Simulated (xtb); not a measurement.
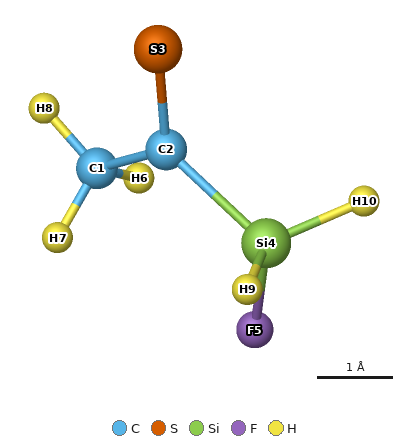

*The input geometry (ball-and-stick view, seen at a tilt; atoms are numbered from 1 in the order of the input).*

Bond lengths as drawn: C–C 1.49 Å, C–H 1.09 Å, C–S 1.63 Å, C–Si 1.90 Å, F–Si 1.61 Å and H–Si 1.45 Å.

# Frequency calculation of C2H5FSSi (part 1 of 2)

System: C2H5FSSi, SMILES CC(=S)[SiH2]F.
Method: GFN2-xTB (xtb 6.7.1).

The geometry was optimised with GFN2-xTB.

**Output**
```
* xtb version 6.7.1
   ID    Z sym.   atoms
    1    6 C      1, 2
    2   16 S      3
    3   14 Si     4
    4    9 F      5
    5    1 H      6-10

           -------------------------------------------------
          |                Calculation Setup                |
           -------------------------------------------------

          program call               : xtb mol.xyz --gfn 2 --uhf 0 --hess --input detailed.inp
          coordinate file            : mol.xyz
          omp threads                :                     1

           -------------------------------------------------
          |                 G F N 2 - x T B                 |
           -------------------------------------------------

      * Hamiltonian:
        H0-scaling (s, p, d)           1.850000    2.230000    2.230000
        zeta-weighting                 0.500000
      * Dispersion:
        s8                             2.700000
        a1                             0.520000
        a2                             5.000000
        s9                             5.000000
      * Repulsion:
        kExp                           1.500000    1.000000
        rExp                           1.000000
      * Coulomb:
        alpha                          2.000000
        third order                    shell-resolved
        anisotropic                    true
        a3                             3.000000
        a5                             4.000000
        cn-shift                       1.200000
        cn-exp                         4.000000
        max-rad                        5.000000

          ...................................................
          :                      SETUP                      :
          :.................................................:
          :  # basis functions                  37          :
          :  # atomic orbitals                  35          :
          :  # shells                           17          :
          :  # electrons                        30          :
          :  max. iterations                   250          :
          :  Hamiltonian                  GFN2-xTB          :
          :  restarted?                      false          :
          :  GBSA solvation                  false          :
          :  PC potential                    false          :
          :  electronic temp.          300.0000000     K    :
          :  accuracy                    1.0000000          :
          :  -> integral cutoff          0.2500000E+02      :
          :  -> integral neglect         0.1000000E-07      :
          :  -> SCF convergence          0.1000000E-05 Eh   :
          :  -> wf. convergence          0.1000000E-03 e    :
          :  Broyden damping             0.4000000          :
          :  net charge                          0          :
          :  unpaired electrons                  0          :
          ...................................................

 iter      E             dE          RMSdq      gap      omega  full diag
   1    -16.6129656 -0.166130E+02  0.710E+00    2.01       0.0  T
   2    -16.6675033 -0.545377E-01  0.472E+00    1.07       1.0  T
   3    -16.6774679 -0.996467E-02  0.322E+00    1.65       1.0  T
   4    -16.7079840 -0.305160E-01  0.163E+00    1.18       1.0  T
   5    -16.7078762  0.107816E-03  0.123E+00    1.20       1.0  T
   6    -16.7082476 -0.371404E-03  0.328E-01    1.15       1.0  T
   7    -16.7086200 -0.372464E-03  0.116E-01    1.16       1.0  T
   8    -16.7086288 -0.882285E-05  0.169E-02    1.16       1.9  T
   9    -16.7086294 -0.533415E-06  0.110E-02    1.16       2.9  T
  10    -16.7086295 -0.904090E-07  0.416E-03    1.16       7.6  T
  11    -16.7086295 -0.304630E-07  0.138E-03    1.16      22.9  T
  12    -16.7086295 -0.124295E-08  0.320E-04    1.16      98.7  T
  13    -16.7086295 -0.121148E-09  0.101E-04    1.16     311.8  T

   *** convergence criteria satisfied after 13 iterations ***

         #    Occupation            Energy/Eh            Energy/eV
      -------------------------------------------------------------
         1        2.0000           -0.8652540             -23.5448
       ...           ...                  ...                  ...
         9        2.0000           -0.5088635             -13.8469
        10        2.0000           -0.5048359             -13.7373
        11        2.0000           -0.4813978             -13.0995
        12        2.0000           -0.4574648             -12.4483
        13        2.0000           -0.4370151             -11.8918
        14        2.0000           -0.4249539             -11.5636
        15        2.0000           -0.3545915              -9.6489 (HOMO)
        16                         -0.3117977              -8.4844 (LUMO)
        17                         -0.2070373              -5.6338
        18                         -0.1972724              -5.3681
        19                         -0.1593296              -4.3356
        20                         -0.1353575              -3.6833
       ...                                ...                  ...
        35                          0.8669358              23.5905
      -------------------------------------------------------------
                  HL-Gap            0.0427939 Eh            1.1645 eV
             Fermi-level           -0.3331946 Eh           -9.0667 eV

 SCC (total)                   0 d,  0 h,  0 min,  0.004 sec
 SCC setup                      ...        0 min,  0.000 sec (  1.172%)
 Dispersion                     ...        0 min,  0.000 sec (  0.776%)
 classical contributions        ...        0 min,  0.000 sec (  0.238%)
 integral evaluation            ...        0 min,  0.001 sec ( 14.373%)
 iterations                     ...        0 min,  0.002 sec ( 55.585%)
 molecular gradient             ...        0 min,  0.001 sec ( 26.706%)
 printout                       ...        0 min,  0.000 sec (  0.963%)

         :::::::::::::::::::::::::::::::::::::::::::::::::::::
         ::                     SUMMARY                     ::
         :::::::::::::::::::::::::::::::::::::::::::::::::::::
         :: total energy             -16.569767528796 Eh    ::
         :: gradient norm              0.000023172858 Eh/a0 ::
         :: HOMO-LUMO gap              1.164479935348 eV    ::
         ::.................................................::
         :: SCC energy               -16.708622287846 Eh    ::
         :: -> isotropic ES            0.031668646217 Eh    ::
         :: -> anisotropic ES          0.000292216756 Eh    ::
         :: -> anisotropic XC          0.006011204511 Eh    ::
         :: -> dispersion             -0.006556819446 Eh    ::
         :: repulsion energy           0.138854759050 Eh    ::
         :: add. restraining           0.000000000000 Eh    ::
         :: total charge              -0.000000000000 e     ::
         :::::::::::::::::::::::::::::::::::::::::::::::::::::

           -------------------------------------------------
          |                Numerical Hessian                |
           -------------------------------------------------
step length          :   0.00500
SCC accuracy         :   0.30000
Hessian scale factor :   1.00000
frozen atoms in %    :   0.00000    0
RMS gradient         :   0.00002
estimated CPU  time      0.00 min

writing file <hessian>.

 projected vibrational frequencies (cm⁻¹)
eigval :       -0.00    -0.00    -0.00     0.00     0.00     0.00
eigval :       29.20   114.18   129.14   226.57   286.38   320.98
eigval :      515.04   561.53   584.09   710.77   744.06   810.79
eigval :      926.25   949.46  1154.82  1200.54  1373.46  1442.29
eigval :     1454.08  2360.78  2373.35  2979.03  2998.37  3029.51
           -------------------------------------------------
          |                Property Printout                |
           -------------------------------------------------

    * Orbital Energies and Occupations

         #    Occupation            Energy/Eh            Energy/eV
      -------------------------------------------------------------
         1        2.0000           -0.8652547             -23.5448
       ...           ...                  ...                  ...
         3        2.0000           -0.6947017             -18.9038
         4        2.0000           -0.6278202             -17.0839
         5        2.0000           -0.5580799             -15.1861
         6        2.0000           -0.5261363             -14.3169
         7        2.0000           -0.5261331             -14.3168
         8        2.0000           -0.5219943             -14.2042
         9        2.0000           -0.5088638             -13.8469
        10        2.0000           -0.5048361             -13.7373
        11        2.0000           -0.4813981             -13.0995
        12        2.0000           -0.4574651             -12.4483
        13        2.0000           -0.4370155             -11.8918
        14        2.0000           -0.4249539             -11.5636
        15        2.0000           -0.3545914              -9.6489 (HOMO)
        16                         -0.3117979              -8.4845 (LUMO)
        17                         -0.2070379              -5.6338
        18                         -0.1972730              -5.3681
        19                         -0.1593301              -4.3356
        20                         -0.1353574              -3.6833
        21                         -0.0622175              -1.6930
        22                         -0.0375595              -1.0220
        23                          0.0061087               0.1662
        24                          0.0067161               0.1828
        25                          0.0259071               0.7050
        26                          0.0605127               1.6466
       ...                                ...                  ...
        35                          0.8669352              23.5905
      -------------------------------------------------------------
                  HL-Gap            0.0427935 Eh            1.1645 eV
             Fermi-level           -0.3331947 Eh           -9.0667 eV

     #   Z          covCN         q      C6AA      α(0)
     1   6 C        3.811    -0.108    22.553     6.760
     2   6 C        2.829    -0.011    28.282     8.714
     3  16 S        1.143    -0.255   150.146    20.719
     4  14 Si       3.542     0.544    98.136    19.093
     5   9 F        0.705    -0.273    12.031     4.096
     6   1 H        0.924     0.069     2.101     2.267
     7   1 H        0.924     0.068     2.103     2.268
     8   1 H        0.925     0.063     2.169     2.303
     9   1 H        0.921    -0.048     4.051     3.148
    10   1 H        0.921    -0.048     4.038     3.143

 Mol. C6AA /au·bohr⁶  :       1910.699703
 Mol. C8AA /au·bohr⁸  :      70252.309757
 Mol. α(0) /au        :         72.509745

Wiberg/Mayer (AO) data.
largest (>0.10) Wiberg bond orders for each atom

 ---------------------------------------------------------------------------
     #   Z sym  total        # sym  WBO       # sym  WBO       # sym  WBO
```

Time and hardware: the xtb run behind this (10 atoms in its input) took 0.17 s on one thread of AMD EPYC 9R45 (Zen 5). Launch command: `xtb mol.xyz --gfn 2 --uhf 0 --hess --input detailed.inp > run.log 2> xtb.err`. The host was shared with other jobs, which can slow a run.
